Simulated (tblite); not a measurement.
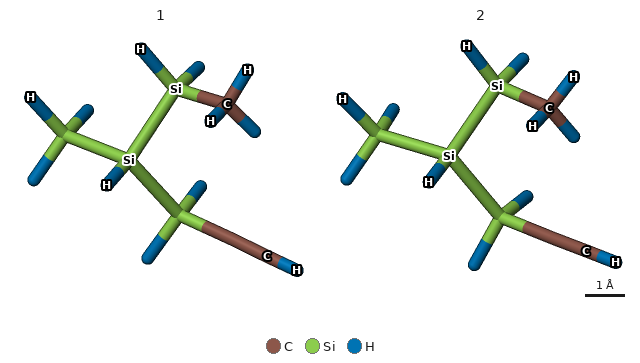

Two geometries of C3H12Si4, drawn at one scale. One is the start of a relaxation, the other its converged end. A stick model, seen at a tilt.

The calculation used GFN2-xTB geometry optimisation, gas phase in tblite 0.8.0. 

Which of the two is the end point?

Answer. Structure 2 is the relaxed one. The largest move after the best rigid fit is that of an H atom, 0.38 Å. By element the largest moves are H 0.38 Å, Si 0.23 Å, C 0.16 Å. Among the contacts that change: Si–Si 2.273 → 2.333 Å, C–Si 1.849 → 1.899 Å, H–Si 1.504 → 1.486 Å, C–H 1.070 → 1.053 Å. Among the angles between lasting bonds that change: Si–Si–H 112.3° → 104.8°, Si–Si–Si 107.3° → 114.7°, Si–Si–Si 105.5° → 111.9°. After 90 geometry steps the energy has fallen by 24.1 kJ/mol.

Timing: the GFN2-xTB geometry optimisation behind this (19 atoms in its input) needed 0.96 s of wall time on one thread of Arm Neoverse V1, with a peak memory of 0.17 GiB. The host was shared, so the time is rough.
